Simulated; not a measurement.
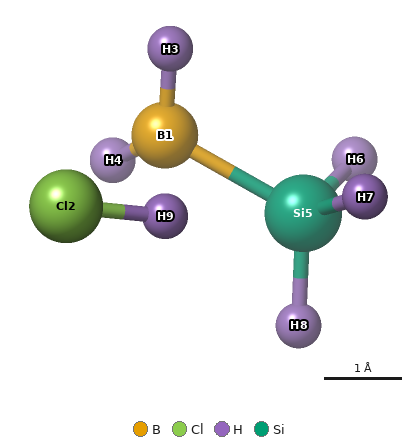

Fig. 1: The structure as given in the input (ball-and-stick view, seen at a tilt; atoms are numbered from 1 in the order of the input).

## BSiH6Cl: molecular dynamics (part 1 of 4)

The run: molecular dynamics of BSiH6Cl. Method and program: RKS BLYP-D4/cc-pVDZ.

It belongs to a series of runs on one base structure; here: dynamics from the highest image of the converged band. Figures and captions count atoms from 1; the log counts them from 0 in places.

### The input
```yaml
crystal:
  periodic: [false, false, false]
  atoms:
    - { symbol: B, position_ang: [-0.217067, -0.405848, 0.14351] }
    - { symbol: Cl, position_ang: [0.285004, 0.855509, 2.095594] }
    - { symbol: H, position_ang: [0.609113, 0.059595, -0.599549] }
    - { symbol: H, position_ang: [-1.393912, -0.162614, 0.058879] }
    - { symbol: Si, position_ang: [0.182766, -2.382452, 0.690292] }
    - { symbol: H, position_ang: [-0.179178, -3.017427, -0.631787] }
    - { symbol: H, position_ang: [1.618941, -2.695767, 1.008972] }
    - { symbol: H, position_ang: [-0.697203, -2.9546, 1.767582] }
    - { symbol: H, position_ang: [0.285736, -0.504698, 1.638209] }
basis:
  gaussian: { orbitals: cc-pVDZ }
hamiltonian:
  xc: blyp
  dispersion: d4
md:
  timestep: 0.5
  n_steps: 200
  ensemble: nve
  temperature: 300.0
  initial_velocities: maxwell_boltzmann
  seed: 2203
```

Machine: 1 thread of Arm Neoverse V2, 24 GiB of memory available, shared host.

Launch command:
```bash
dft run input.yaml --threads 1 --pin off --max-ram 2048MiB --backend cpu --events-out ev --progress --plain --runs-dir out
```

### Output
```
Engine: dft, aarch64-unknown-linux-gnu
Functional definition: BLYP
  parameter beta = 0.0042
  parameter a = 0.04918
  parameter b = 0.132
  parameter c = 0.2533
  parameter d = 0.349
  exchange = b88_x(beta = beta)
  correlation = lyp_c(a = a, b = b, c = c, d = d)
1004 factors; their error is unknown
mean field evaluation 1: about -21168.5618 eV, gradient 2.8e1 eV
mean field evaluation 2: about -21165.2187 eV, gradient 4.0e1 eV
mean field evaluation 4: about -21171.6509 eV, gradient 2.7e0 eV
mean field evaluation 8: about -21171.6765 eV, gradient 3.3e-2 eV
mean field evaluation 16: about -21171.6336 eV, gradient 6.6e-5 eV
mean field -21171.63359216 eV, -778.0431838632 hartree, gradient 6.6e-5 eV, S^2 0.000000; 0 other end points of the search recorded, 0 dependent functions left out
the calculation of the forces begins
reference -21171.63394387 eV, -778.0431967882 hartree; 21, 21 occupied and 59, 59 virtual orbitals, 1004 factors
md step     0: t =     0.00 fs  T =   300.0 K  F+E_penalty+E_count = -21171.99880011 eV  E_kin = 0.271446 eV  conserved = -21171.72735411 eV  (25 SCF iters)
these checks for a lower state are left out or cut short: starts, cluster_reference, orbital_swaps, neighbouring_geometries, increment
1004 factors; their error is unknown
mean field -21171.63081231 eV, -778.0430817055 hartree, gradient 2.0e-5 eV, S^2 0.000000; 0 other end points of the search recorded, 0 dependent functions left out
the calculation of the forces begins
reference -21171.63116390 eV, -778.0430946262 hartree; 21, 21 occupied and 59, 59 virtual orbitals, 1004 factors
md step     1: t =     0.50 fs  T =   296.8 K  F+E_penalty+E_count = -21171.99591630 eV  E_kin = 0.268586 eV  conserved = -21171.72733078 eV  (28 SCF iters, 3 dispersion substeps)
[... from here on the SCF iterations and repeated set-up lines of each step are left out, up to the last step ...]
md step     2: t =     1.00 fs  T =   287.8 K  F+E_penalty+E_count = -21171.98763659 eV  E_kin = 0.260375 eV  conserved = -21171.72726128 eV  (28 SCF iters, 3 dispersion substeps)
md step     3: t =     1.50 fs  T =   274.0 K  F+E_penalty+E_count = -21171.97507107 eV  E_kin = 0.247911 eV  conserved = -21171.72715986 eV  (28 SCF iters, 3 dispersion substeps)
md step     4: t =     2.00 fs  T =   257.3 K  F+E_penalty+E_count = -21171.95983711 eV  E_kin = 0.232793 eV  conserved = -21171.72704448 eV  (28 SCF iters, 3 dispersion substeps)
md step     5: t =     2.50 fs  T =   239.6 K  F+E_penalty+E_count = -21171.94377316 eV  E_kin = 0.216839 eV  conserved = -21171.72693382 eV  (28 SCF iters, 3 dispersion substeps)
md step     6: t =     3.00 fs  T =   223.0 K  F+E_penalty+E_count = -21171.92864046 eV  E_kin = 0.201796 eV  conserved = -21171.72684479 eV  (28 SCF iters, 3 dispersion substeps)
md step     7: t =     3.50 fs  T =   209.0 K  F+E_penalty+E_count = -21171.91585329 eV  E_kin = 0.189063 eV  conserved = -21171.72679061 eV  (28 SCF iters, 3 dispersion substeps)
md step     8: t =     4.00 fs  T =   198.4 K  F+E_penalty+E_count = -21171.90627121 eV  E_kin = 0.179493 eV  conserved = -21171.72677841 eV  (28 SCF iters, 3 dispersion substeps)
md step     9: t =     4.50 fs  T =   191.5 K  F+E_penalty+E_count = -21171.90008336 eV  E_kin = 0.173275 eV  conserved = -21171.72680870 eV  (28 SCF iters, 3 dispersion substeps)
md step    10: t =     5.00 fs  T =   187.8 K  F+E_penalty+E_count = -21171.89680250 eV  E_kin = 0.169927 eV  conserved = -21171.72687521 eV  (28 SCF iters, 3 dispersion substeps)
md step    11: t =     5.50 fs  T =   186.1 K  F+E_penalty+E_count = -21171.89537363 eV  E_kin = 0.168409 eV  conserved = -21171.72696436 eV  (28 SCF iters, 3 dispersion substeps)
md step    12: t =     6.00 fs  T =   184.9 K  F+E_penalty+E_count = -21171.89439146 eV  E_kin = 0.167334 eV  conserved = -21171.72705760 eV  (28 SCF iters, 3 dispersion substeps)
md step    13: t =     6.50 fs  T =   182.6 K  F+E_penalty+E_count = -21171.89239655 eV  E_kin = 0.165262 eV  conserved = -21171.72713406 eV  (28 SCF iters, 3 dispersion substeps)
md step    14: t =     7.00 fs  T =   178.0 K  F+E_penalty+E_count = -21171.88820516 eV  E_kin = 0.161031 eV  conserved = -21171.72717456 eV  (28 SCF iters, 3 dispersion substeps)
md step    15: t =     7.50 fs  T =   170.2 K  F+E_penalty+E_count = -21171.88120876 eV  E_kin = 0.154042 eV  conserved = -21171.72716649 eV  (28 SCF iters, 3 dispersion substeps)
md step    16: t =     8.00 fs  T =   159.7 K  F+E_penalty+E_count = -21171.87156750 eV  E_kin = 0.144460 eV  conserved = -21171.72710783 eV  (28 SCF iters, 3 dispersion substeps)
md step    17: t =     8.50 fs  T =   147.2 K  F+E_penalty+E_count = -21171.86023099 eV  E_kin = 0.133221 eV  conserved = -21171.72701039 eV  (27 SCF iters, 3 dispersion substeps)
md step    18: t =     9.00 fs  T =   134.7 K  F+E_penalty+E_count = -21171.84875003 eV  E_kin = 0.121852 eV  conserved = -21171.72689758 eV  (28 SCF iters, 3 dispersion substeps)
md step    19: t =     9.50 fs  T =   123.9 K  F+E_penalty+E_count = -21171.83891083 eV  E_kin = 0.112113 eV  conserved = -21171.72679774 eV  (28 SCF iters, 3 dispersion substeps)
md step    20: t =    10.00 fs  T =   116.7 K  F+E_penalty+E_count = -21171.83229373 eV  E_kin = 0.105559 eV  conserved = -21171.72673501 eV  (28 SCF iters, 3 dispersion substeps)
md step    21: t =    10.50 fs  T =   114.0 K  F+E_penalty+E_count = -21171.82990012 eV  E_kin = 0.103179 eV  conserved = -21171.72672078 eV  (28 SCF iters, 3 dispersion substeps)
md step    22: t =    11.00 fs  T =   116.3 K  F+E_penalty+E_count = -21171.83197316 eV  E_kin = 0.105222 eV  conserved = -21171.72675096 eV  (28 SCF iters, 3 dispersion substeps)
md step    23: t =    11.50 fs  T =   122.9 K  F+E_penalty+E_count = -21171.83805382 eV  E_kin = 0.111244 eV  conserved = -21171.72680994 eV  (28 SCF iters, 3 dispersion substeps)
md step    24: t =    12.00 fs  T =   133.0 K  F+E_penalty+E_count = -21171.84721478 eV  E_kin = 0.120336 eV  conserved = -21171.72687882 eV  (28 SCF iters, 3 dispersion substeps)
md step    25: t =    12.50 fs  T =   145.2 K  F+E_penalty+E_count = -21171.85835271 eV  E_kin = 0.131410 eV  conserved = -21171.72694257 eV  (28 SCF iters, 3 dispersion substeps)
md step    26: t =    13.00 fs  T =   158.5 K  F+E_penalty+E_count = -21171.87042678 eV  E_kin = 0.143433 eV  conserved = -21171.72699367 eV  (28 SCF iters, 3 dispersion substeps)
md step    27: t =    13.50 fs  T =   171.9 K  F+E_penalty+E_count = -21171.88258564 eV  E_kin = 0.155554 eV  conserved = -21171.72703143 eV  (28 SCF iters, 3 dispersion substeps)
md step    28: t =    14.00 fs  T =   184.7 K  F+E_penalty+E_count = -21171.89419064 eV  E_kin = 0.167132 eV  conserved = -21171.72705870 eV  (28 SCF iters, 3 dispersion substeps)
md step    29: t =    14.50 fs  T =   196.4 K  F+E_penalty+E_count = -21171.90478253 eV  E_kin = 0.177705 eV  conserved = -21171.72707792 eV  (28 SCF iters, 3 dispersion substeps)
md step    30: t =    15.00 fs  T =   206.6 K  F+E_penalty+E_count = -21171.91404731 eV  E_kin = 0.186958 eV  conserved = -21171.72708919 eV  (28 SCF iters, 3 dispersion substeps)
md step    31: t =    15.50 fs  T =   215.2 K  F+E_penalty+E_count = -21171.92181443 eV  E_kin = 0.194724 eV  conserved = -21171.72708997 eV  (27 SCF iters, 3 dispersion substeps)
md step    32: t =    16.00 fs  T =   222.2 K  F+E_penalty+E_count = -21171.92809033 eV  E_kin = 0.201014 eV  conserved = -21171.72707671 eV  (28 SCF iters, 3 dispersion substeps)
md step    33: t =    16.50 fs  T =   227.7 K  F+E_penalty+E_count = -21171.93310107 eV  E_kin = 0.206053 eV  conserved = -21171.72704849 eV  (28 SCF iters, 3 dispersion substeps)
md step    34: t =    17.00 fs  T =   232.4 K  F+E_penalty+E_count = -21171.93729810 eV  E_kin = 0.210289 eV  conserved = -21171.72700938 eV  (27 SCF iters, 3 dispersion substeps)
md step    35: t =    17.50 fs  T =   236.9 K  F+E_penalty+E_count = -21171.94128907 eV  E_kin = 0.214320 eV  conserved = -21171.72696956 eV  (28 SCF iters, 3 dispersion substeps)
md step    36: t =    18.00 fs  T =   241.7 K  F+E_penalty+E_count = -21171.94568169 eV  E_kin = 0.218739 eV  conserved = -21171.72694252 eV  (28 SCF iters, 3 dispersion substeps)
md step    37: t =    18.50 fs  T =   247.5 K  F+E_penalty+E_count = -21171.95087837 eV  E_kin = 0.223938 eV  conserved = -21171.72694062 eV  (24 SCF iters, 3 dispersion substeps)
md step    38: t =    19.00 fs  T =   254.1 K  F+E_penalty+E_count = -21171.95689781 eV  E_kin = 0.229929 eV  conserved = -21171.72696840 eV  (28 SCF iters, 3 dispersion substeps)
md step    39: t =    19.50 fs  T =   261.2 K  F+E_penalty+E_count = -21171.96331560 eV  E_kin = 0.236297 eV  conserved = -21171.72701894 eV  (28 SCF iters, 3 dispersion substeps)
md step    40: t =    20.00 fs  T =   267.8 K  F+E_penalty+E_count = -21171.96937624 eV  E_kin = 0.242301 eV  conserved = -21171.72707528 eV  (27 SCF iters, 3 dispersion substeps)
md step    41: t =    20.50 fs  T =   273.1 K  F+E_penalty+E_count = -21171.97425400 eV  E_kin = 0.247138 eV  conserved = -21171.72711639 eV  (27 SCF iters, 3 dispersion substeps)
md step    42: t =    21.00 fs  T =   276.6 K  F+E_penalty+E_count = -21171.97736686 eV  E_kin = 0.250240 eV  conserved = -21171.72712692 eV  (27 SCF iters, 3 dispersion substeps)
md step    43: t =    21.50 fs  T =   278.0 K  F+E_penalty+E_count = -21171.97860906 eV  E_kin = 0.251506 eV  conserved = -21171.72710291 eV  (27 SCF iters, 3 dispersion substeps)
md step    44: t =    22.00 fs  T =   277.8 K  F+E_penalty+E_count = -21171.97840563 eV  E_kin = 0.251352 eV  conserved = -21171.72705363 eV  (27 SCF iters, 3 dispersion substeps)
md step    45: t =    22.50 fs  T =   276.9 K  F+E_penalty+E_count = -21171.97756792 eV  E_kin = 0.250571 eV  conserved = -21171.72699704 eV  (27 SCF iters, 3 dispersion substeps)
md step    46: t =    23.00 fs  T =   276.4 K  F+E_penalty+E_count = -21171.97702048 eV  E_kin = 0.250069 eV  conserved = -21171.72695114 eV  (27 SCF iters, 3 dispersion substeps)
md step    47: t =    23.50 fs  T =   277.0 K  F+E_penalty+E_count = -21171.97752347 eV  E_kin = 0.250597 eV  conserved = -21171.72692693 eV  (27 SCF iters, 3 dispersion substeps)
md step    48: t =    24.00 fs  T =   279.1 K  F+E_penalty+E_count = -21171.97949949 eV  E_kin = 0.252574 eV  conserved = -21171.72692538 eV  (27 SCF iters, 3 dispersion substeps)
md step    49: t =    24.50 fs  T =   283.0 K  F+E_penalty+E_count = -21171.98301150 eV  E_kin = 0.256072 eV  conserved = -21171.72693959 eV  (27 SCF iters, 3 dispersion substeps)
md step    50: t =    25.00 fs  T =   288.3 K  F+E_penalty+E_count = -21171.98786191 eV  E_kin = 0.260902 eV  conserved = -21171.72695980 eV  (27 SCF iters, 3 dispersion substeps)
md step    51: t =    25.50 fs  T =   294.8 K  F+E_penalty+E_count = -21171.99373931 eV  E_kin = 0.266761 eV  conserved = -21171.72697785 eV  (27 SCF iters, 3 dispersion substeps)
md step    52: t =    26.00 fs  T =   302.1 K  F+E_penalty+E_count = -21172.00034464 eV  E_kin = 0.273355 eV  conserved = -21171.72698953 eV  (27 SCF iters, 3 dispersion substeps)
md step    53: t =    26.50 fs  T =   310.0 K  F+E_penalty+E_count = -21172.00746291 eV  E_kin = 0.280469 eV  conserved = -21171.72699369 eV  (27 SCF iters, 3 dispersion substeps)
md step    54: t =    27.00 fs  T =   318.3 K  F+E_penalty+E_count = -21172.01498817 eV  E_kin = 0.287998 eV  conserved = -21171.72699037 eV  (27 SCF iters, 3 dispersion substeps)
md step    55: t =    27.50 fs  T =   327.1 K  F+E_penalty+E_count = -21172.02292703 eV  E_kin = 0.295947 eV  conserved = -21171.72697955 eV  (25 SCF iters, 3 dispersion substeps)
md step    56: t =    28.00 fs  T =   336.5 K  F+E_penalty+E_count = -21172.03140055 eV  E_kin = 0.304439 eV  conserved = -21171.72696120 eV  (27 SCF iters, 3 dispersion substeps)
md step    57: t =    28.50 fs  T =   346.7 K  F+E_penalty+E_count = -21172.04064235 eV  E_kin = 0.313705 eV  conserved = -21171.72693696 eV  (26 SCF iters, 3 dispersion substeps)
md step    58: t =    29.00 fs  T =   358.1 K  F+E_penalty+E_count = -21172.05096918 eV  E_kin = 0.324056 eV  conserved = -21171.72691276 eV  (26 SCF iters, 3 dispersion substeps)
md step    59: t =    29.50 fs  T =   371.1 K  F+E_penalty+E_count = -21172.06269157 eV  E_kin = 0.335793 eV  conserved = -21171.72689865 eV  (26 SCF iters, 3 dispersion substeps)
md step    60: t =    30.00 fs  T =   385.8 K  F+E_penalty+E_count = -21172.07595942 eV  E_kin = 0.349052 eV  conserved = -21171.72690787 eV  (26 SCF iters, 3 dispersion substeps)
md step    61: t =    30.50 fs  T =   401.9 K  F+E_penalty+E_count = -21172.09057300 eV  E_kin = 0.363623 eV  conserved = -21171.72695047 eV  (26 SCF iters, 3 dispersion substeps)
md step    62: t =    31.00 fs  T =   418.7 K  F+E_penalty+E_count = -21172.10584245 eV  E_kin = 0.378815 eV  conserved = -21171.72702786 eV  (25 SCF iters, 3 dispersion substeps)
md step    63: t =    31.50 fs  T =   434.8 K  F+E_penalty+E_count = -21172.12058248 eV  E_kin = 0.393454 eV  conserved = -21171.72712827 eV  (26 SCF iters, 3 dispersion substeps)
md step    64: t =    32.00 fs  T =   448.8 K  F+E_penalty+E_count = -21172.13329558 eV  E_kin = 0.406066 eV  conserved = -21171.72722977 eV  (27 SCF iters, 3 dispersion substeps)
md step    65: t =    32.50 fs  T =   458.9 K  F+E_penalty+E_count = -21172.14251140 eV  E_kin = 0.415206 eV  conserved = -21171.72730587 eV  (27 SCF iters, 3 dispersion substeps)
md step    66: t =    33.00 fs  T =   464.0 K  F+E_penalty+E_count = -21172.14718437 eV  E_kin = 0.419849 eV  conserved = -21171.72733545 eV  (27 SCF iters, 3 dispersion substeps)
md step    67: t =    33.50 fs  T =   463.9 K  F+E_penalty+E_count = -21172.14701172 eV  E_kin = 0.419703 eV  conserved = -21171.72730917 eV  (28 SCF iters, 3 dispersion substeps)
md step    68: t =    34.00 fs  T =   459.0 K  F+E_penalty+E_count = -21172.14256484 eV  E_kin = 0.415332 eV  conserved = -21171.72723301 eV  (28 SCF iters, 3 dispersion substeps)
md step    69: t =    34.50 fs  T =   451.0 K  F+E_penalty+E_count = -21172.13518433 eV  E_kin = 0.408057 eV  conserved = -21171.72712691 eV  (28 SCF iters, 3 dispersion substeps)
md step    70: t =    35.00 fs  T =   441.7 K  F+E_penalty+E_count = -21172.12666340 eV  E_kin = 0.399645 eV  conserved = -21171.72701847 eV  (27 SCF iters, 3 dispersion substeps)
md step    71: t =    35.50 fs  T =   433.1 K  F+E_penalty+E_count = -21172.11881023 eV  E_kin = 0.391874 eV  conserved = -21171.72693576 eV  (26 SCF iters, 3 dispersion substeps)
md step    72: t =    36.00 fs  T =   426.7 K  F+E_penalty+E_count = -21172.11301015 eV  E_kin = 0.386112 eV  conserved = -21171.72689838 eV  (27 SCF iters, 3 dispersion substeps)
md step    73: t =    36.50 fs  T =   423.3 K  F+E_penalty+E_count = -21172.10991353 eV  E_kin = 0.383001 eV  conserved = -21171.72691290 eV  (27 SCF iters, 3 dispersion substeps)
md step    74: t =    37.00 fs  T =   422.6 K  F+E_penalty+E_count = -21172.10932689 eV  E_kin = 0.382355 eV  conserved = -21171.72697211 eV  (25 SCF iters, 3 dispersion substeps)
md step    75: t =    37.50 fs  T =   423.6 K  F+E_penalty+E_count = -21172.11031911 eV  E_kin = 0.383260 eV  conserved = -21171.72705879 eV  (26 SCF iters, 3 dispersion substeps)
md step    76: t =    38.00 fs  T =   424.8 K  F+E_penalty+E_count = -21172.11148720 eV  E_kin = 0.384336 eV  conserved = -21171.72715167 eV  (26 SCF iters, 3 dispersion substeps)
md step    77: t =    38.50 fs  T =   424.5 K  F+E_penalty+E_count = -21172.11129113 eV  E_kin = 0.384060 eV  conserved = -21171.72723089 eV  (27 SCF iters, 3 dispersion substeps)
md step    78: t =    39.00 fs  T =   421.2 K  F+E_penalty+E_count = -21172.10837449 eV  E_kin = 0.381093 eV  conserved = -21171.72728101 eV  (27 SCF iters, 3 dispersion substeps)
md step    79: t =    39.50 fs  T =   413.9 K  F+E_penalty+E_count = -21172.10182003 eV  E_kin = 0.374528 eV  conserved = -21171.72729181 eV  (27 SCF iters, 3 dispersion substeps)
md step    80: t =    40.00 fs  T =   402.4 K  F+E_penalty+E_count = -21172.09132248 eV  E_kin = 0.364064 eV  conserved = -21171.72725875 eV  (27 SCF iters, 3 dispersion substeps)
md step    81: t =    40.50 fs  T =   386.9 K  F+E_penalty+E_count = -21172.07727113 eV  E_kin = 0.350088 eV  conserved = -21171.72718299 eV  (26 SCF iters, 3 dispersion substeps)
md step    82: t =    41.00 fs  T =   368.8 K  F+E_penalty+E_count = -21172.06073300 eV  E_kin = 0.333660 eV  conserved = -21171.72707343 eV  (27 SCF iters, 3 dispersion substeps)
md step    83: t =    41.50 fs  T =   349.6 K  F+E_penalty+E_count = -21172.04331504 eV  E_kin = 0.316368 eV  conserved = -21171.72694733 eV  (27 SCF iters, 3 dispersion substeps)
md step    84: t =    42.00 fs  T =   331.6 K  F+E_penalty+E_count = -21172.02689682 eV  E_kin = 0.300069 eV  conserved = -21171.72682816 eV  (27 SCF iters, 3 dispersion substeps)
md step    85: t =    42.50 fs  T =   316.7 K  F+E_penalty+E_count = -21172.01326451 eV  E_kin = 0.286523 eV  conserved = -21171.72674142 eV  (26 SCF iters, 3 dispersion substeps)
md step    86: t =    43.00 fs  T =   306.2 K  F+E_penalty+E_count = -21172.00372325 eV  E_kin = 0.277017 eV  conserved = -21171.72670609 eV  (26 SCF iters, 3 dispersion substeps)
md step    87: t =    43.50 fs  T =   300.7 K  F+E_penalty+E_count = -21171.99880580 eV  E_kin = 0.272077 eV  conserved = -21171.72672851 eV  (26 SCF iters, 3 dispersion substeps)
md step    88: t =    44.00 fs  T =   299.9 K  F+E_penalty+E_count = -21171.99817470 eV  E_kin = 0.271375 eV  conserved = -21171.72679989 eV  (26 SCF iters, 3 dispersion substeps)
md step    89: t =    44.50 fs  T =   302.7 K  F+E_penalty+E_count = -21172.00075309 eV  E_kin = 0.273854 eV  conserved = -21171.72689945 eV  (26 SCF iters, 3 dispersion substeps)
md step    90: t =    45.00 fs  T =   307.3 K  F+E_penalty+E_count = -21172.00503650 eV  E_kin = 0.278035 eV  conserved = -21171.72700174 eV  (27 SCF iters, 3 dispersion substeps)
md step    91: t =    45.50 fs  T =   312.1 K  F+E_penalty+E_count = -21172.00948127 eV  E_kin = 0.282397 eV  conserved = -21171.72708381 eV  (27 SCF iters, 3 dispersion substeps)
md step    92: t =    46.00 fs  T =   315.8 K  F+E_penalty+E_count = -21172.01286032 eV  E_kin = 0.285731 eV  conserved = -21171.72712962 eV  (27 SCF iters, 3 dispersion substeps)
md step    93: t =    46.50 fs  T =   317.6 K  F+E_penalty+E_count = -21172.01451005 eV  E_kin = 0.287377 eV  conserved = -21171.72713283 eV  (25 SCF iters, 3 dispersion substeps)
md step    94: t =    47.00 fs  T =   317.6 K  F+E_penalty+E_count = -21172.01442950 eV  E_kin = 0.287333 eV  conserved = -21171.72709649 eV  (27 SCF iters, 3 dispersion substeps)
md step    95: t =    47.50 fs  T =   316.3 K  F+E_penalty+E_count = -21172.01322859 eV  E_kin = 0.286196 eV  conserved = -21171.72703232 eV  (27 SCF iters, 3 dispersion substeps)
md step    96: t =    48.00 fs  T =   315.0 K  F+E_penalty+E_count = -21172.01194158 eV  E_kin = 0.284983 eV  conserved = -21171.72695835 eV  (27 SCF iters, 3 dispersion substeps)
md step    97: t =    48.50 fs  T =   314.8 K  F+E_penalty+E_count = -21172.01174355 eV  E_kin = 0.284849 eV  conserved = -21171.72689491 eV  (27 SCF iters, 3 dispersion substeps)
md step    98: t =    49.00 fs  T =   316.9 K  F+E_penalty+E_count = -21172.01363124 eV  E_kin = 0.286771 eV  conserved = -21171.72686003 eV  (27 SCF iters, 3 dispersion substeps)
```

Cost: the BLYP-D4/cc-pVDZ dynamics run behind this (9 atoms in its input) took 7.6 min on one thread of Arm Neoverse V2. The machine was shared with other jobs. The program was a development build.
